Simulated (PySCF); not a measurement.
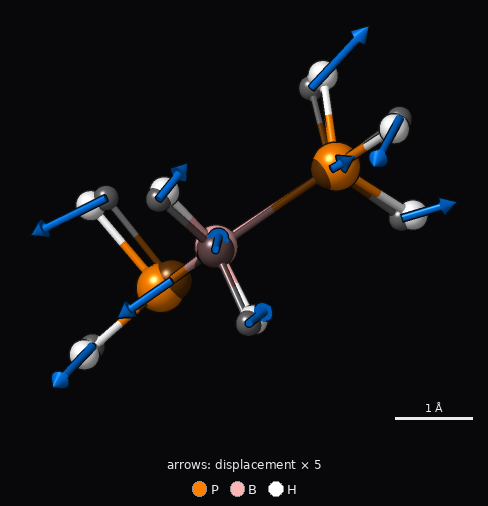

This is a relaxation of BP2H7. The starting structure is drawn faded, the final one solid; blue arrows show the displacements, 5 times their true length. The two geometries are superimposed by the best rigid fit.

Style: ball-and-stick. Shown from a free direction.

The start comes from GFN2-xTB.

Level of theory: PBE0-D3(BJ)/def2-SVP geometry optimisation, gas phase (PySCF 2.14.0, density-fitted response routines). 

Question: Atoms of which element are displaced furthest, and by how much?

Answer: Hydrogen: up to 0.27 Å, against 0.18 Å for phosphorus.

Question: What did the optimiser do to the structure, and how much energy did it gain?

Answer: The energy falls by 18.6 kJ/mol in 6 geometry steps. Largest force component: 0.9 eV/Å at the start, 0.0056 eV/Å at the end. The atom that moves furthest after the best rigid fit is an H atom (0.27 Å). By element the largest moves are H 0.27 Å, P 0.18 Å, B 0.16 Å. Among the contacts that change: H–P 1.382 → 1.426 Å, B–H 1.184 → 1.218 Å, B–P 1.988 → 1.981 Å, B–P 1.922 → 1.928 Å. Among the angles between lasting bonds that change: P–B–P 94.7° → 105.4°, B–P–H 127.1° → 118.0°, P–B–H 109.6° → 104.9°.

The PBE0-D3(BJ)/def2-SVP geometry optimisation behind this (10 atoms in its input) took 15 s (wall time) on one thread (processor not recorded).
